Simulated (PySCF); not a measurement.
```xyz
23
charge 0, multiplicity 1
In    0.6682    0.0604   -1.4073
O     0.5741    0.0253    1.0128
C    -0.3966   -0.0429    1.7488
C    -0.2157   -0.0810    3.2341
C    -1.7913   -0.0921    1.1991
H    -0.7619    0.7564    3.6970
H    -0.6601   -1.0061    3.6358
H     0.8484   -0.0295    3.4929
H    -1.8788   -0.9649    0.5340
H    -1.9567    0.7959    0.5694
H    -2.5597   -0.1423    1.9804
C     2.8374    0.1334   -1.5412
H     3.1613    0.0583   -2.5914
H     3.2891   -0.7036   -0.9876
H     3.2309    1.0761   -1.1321
C    -0.4978    1.9005   -1.6139
H    -1.5660    1.7054   -1.7979
H    -0.1165    2.5050   -2.4518
H    -0.4064    2.5159   -0.7038
C    -0.3552   -1.8560   -1.6832
H     0.0161   -2.3603   -2.5891
H    -1.4441   -1.7342   -1.7933
H    -0.1614   -2.5302   -0.8332
```

Describe the molecule in this file.

Formula C₆H₁₅InO. Coordination, clear cases only: 1 O bent; 1 C trigonal planar; 5 C tetrahedral.

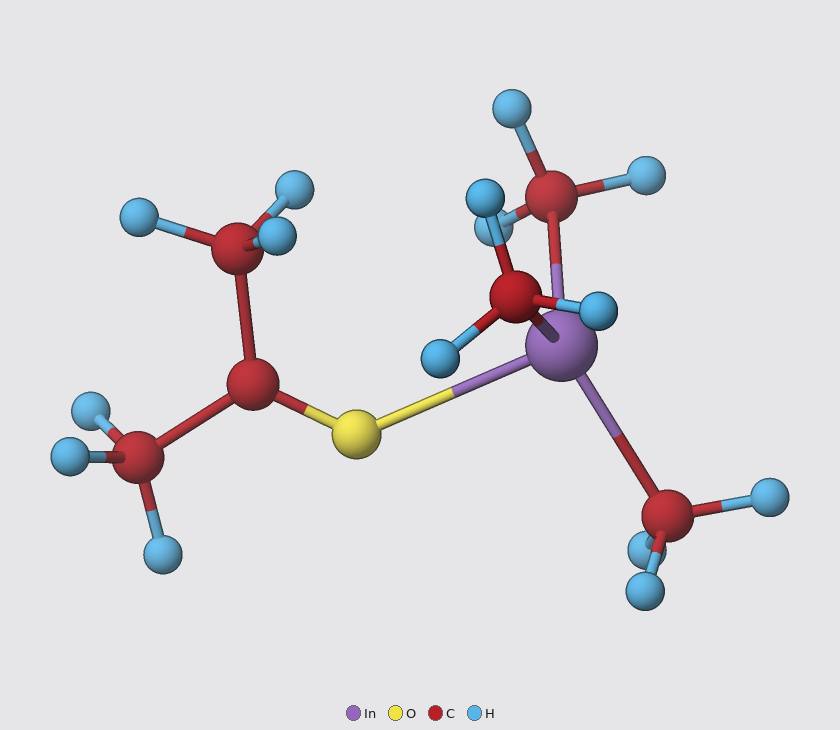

Figure drawn from computed geometries.

The TDDFT PBE0/def2-SVPD run behind this (23 atoms in its input) took 89 s of wall time on one thread of Intel Xeon 6975P-C, with a peak memory of 1.5 GiB. The host was shared, so the time is rough.
